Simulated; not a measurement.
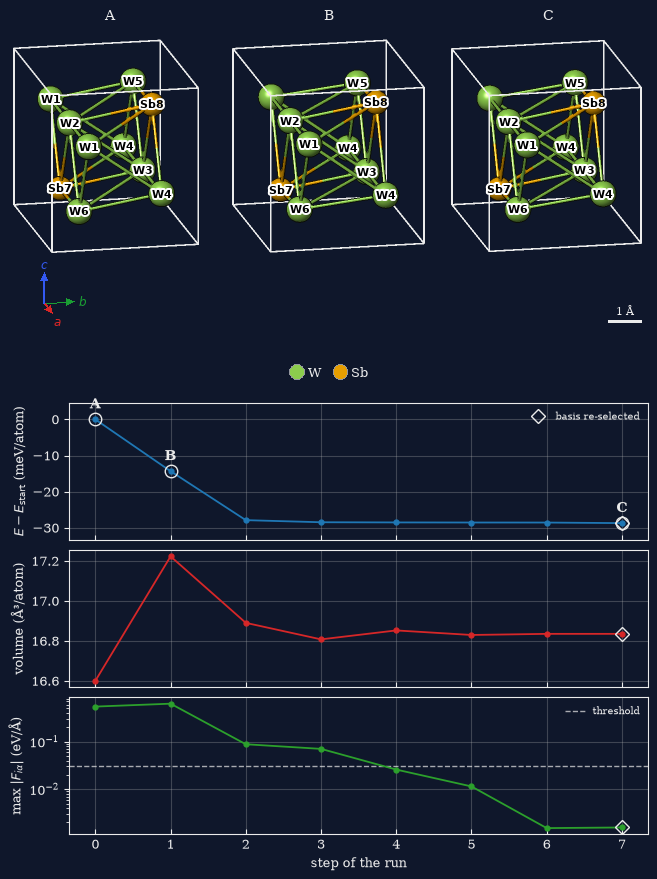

Frames of a relaxation of a crystal of SbW3 (a generated structure, set up in Pmmn), marked on the history of the run. Style: ball-and-stick. Shown: the cell of the calculation, slightly off an axis.

The start is a swapped structure.

These are results of an electronic-structure code, DFT, PAW plane waves, r2SCAN, not measurements. Set-up: plane-wave cutoff 500 eV; k-point mesh 4 × 5 × 5; occupations gaussian; smearing width 0.0357 eV; no spin polarisation; cell and atoms relaxed; force threshold 0.03 eV/Å; at most 80 steps.

Q: What happens along the run?

A: The largest moves relative to the cell, 0.045 Å, are those of W5 and W6. W5 goes along −c. By element the largest moves are W 0.045 Å, Sb 0.025 Å. Cell: a 5.758 → 5.648 Å (−1.9 %), b 4.612 → 4.787 Å (+3.8 %), c 5.002 → 4.981 Å (−0.4 %). Volume +1.4 %. Some distances before and after: W1–W4 2.825 → 2.931 Å, W5–Sb7 2.868 → 2.947 Å, W1–Sb7 2.910 → 2.840 Å, W1–W2 2.879 → 2.810 Å. The space group stays Pmmn (No. 59). Over 6 accepted moves (7 points after the start) the energy falls by 28.7 meV per atom. Largest force component: 0.54 eV/Å at the start, 0.0016 eV/Å at the end. The pressure goes from 3.68 to 0.01 GPa. The SCF was repeated once at an unchanged geometry on a basis and grid sized afresh for the cell, which shifted the energy by 0.2 meV per atom at most. The run took 3.4 min on 2 threads of Arm Neoverse V2, on a shared host, peak memory 0.83 GiB. Energy changes below include the shifts from bases selected anew. From step 0 to 1: W atoms move most (0.07 Å), volume +3.7 %, energy −14.3 meV per atom. From step 1 to 7: W atoms move most (0.03 Å), volume −2.2 %, energy −14.4 meV per atom.
